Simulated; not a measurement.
# GaH₄O···NH₃···H: what the fields show

The calculation's input:

```
crystal:
  periodic: [false, false, false]
  atoms:
    - {symbol: Ga, position_ang: [-1.463002, 0.465801, -0.467859]}
    - {symbol: H, position_ang: [-0.109152, -0.225359, -1.411001]}
    - {symbol: H, position_ang: [-2.683095, -0.459814, -0.826003]}
    - {symbol: H, position_ang: [-1.329242, 1.991289, -0.818790]}
    - {symbol: H, position_ang: [0.949932, -0.185460, 0.919540]}
    - {symbol: O, position_ang: [-0.769764, 0.112604, 1.237843]}
    - {symbol: H, position_ang: [0.679993, -0.251042, -0.815823]}
    - {symbol: N, position_ang: [1.630723, -0.286141, 0.141803]}
    - {symbol: H, position_ang: [-1.321160, -0.499941, 1.726137]}
    - {symbol: H, position_ang: [2.141732, -1.156969, 0.201731]}
    - {symbol: H, position_ang: [2.273035, 0.495031, 0.112423]}
basis:
  gaussian: {orbitals: def2-TZVPP}
hamiltonian: {xc: pbe0, dispersion: d4}
output: {orbitals: {seedname: orbitals}}
```

Command:

```sh
dft run in.yaml --threads 4 --pin off --events-out ev --progress --plain --max-ram 9574MiB
```

A transition-state structure; geometry: PBE0-D4/def2-TZVP.

Method: RKS PBE0-D4/def2-TZVPP.

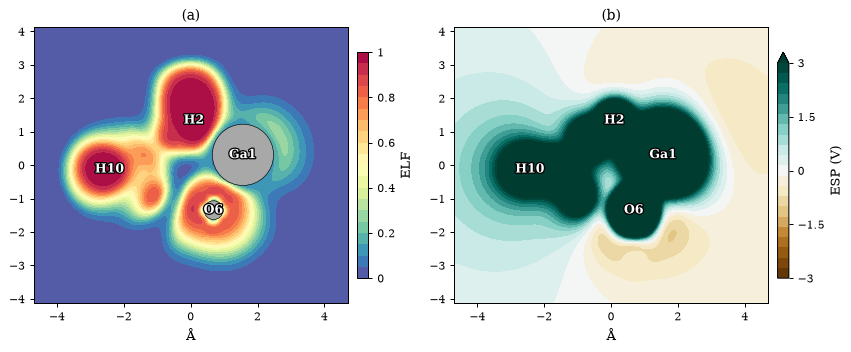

Figure 1. (a) ELF; (b) molecular electrostatic potential on the plane of atoms H2, Ga1 and O6. Grey discs cover the atomic cores in the ELF map.

> What do the fields say about this system?

- Atoms in the plane: Ga, H and O.
- Ga–O (1.87 Å): the ELF peaks at about 0.85 in the valence shell of O, 0.6 Å from its nucleus, and is about 0.25 at the midpoint.
- Outside the dense part of the complex the potential is most negative (−1.0 V) near O6.

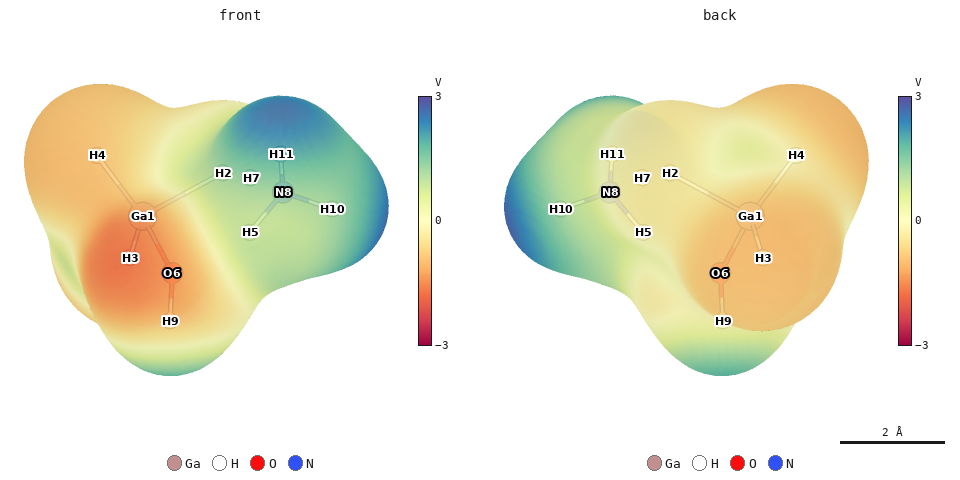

Figure 2. The molecular electrostatic potential painted on the density surface at 0.002 e/bohr³, seen from the front and from behind; the colour scale runs from red (negative) to blue (positive).

> Where is the surface potential most negative and most positive?

The most negative region (about −1.7 V) lies over O6, the most positive (about +2.6 V) over H10 and H11. O6 is a likely acceptor of a hydrogen bond.

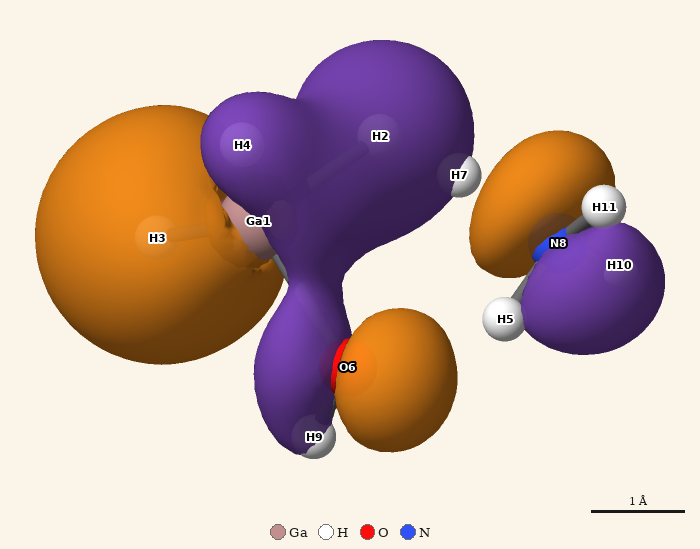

Figure 3. The HOMO−1 at ±0.08 Å⁻³ᐟ² (orange and purple are the two phases), seen across its widest extent.

> What is the character of this orbital?

Its weight (Hirshfeld) is mainly on H3 (about 30 %), Ga1 (about 25 %), N8 (about 10 %), H2 (about 10 %) and O6 (about 10 %). Its energy is −7.64 eV.

Timing: the PBE0-D4/def2-TZVPP run behind this (11 atoms in its input) took 2.3 s on 4 threads of Arm Neoverse V2. The host was shared with other jobs. The program was a development build.
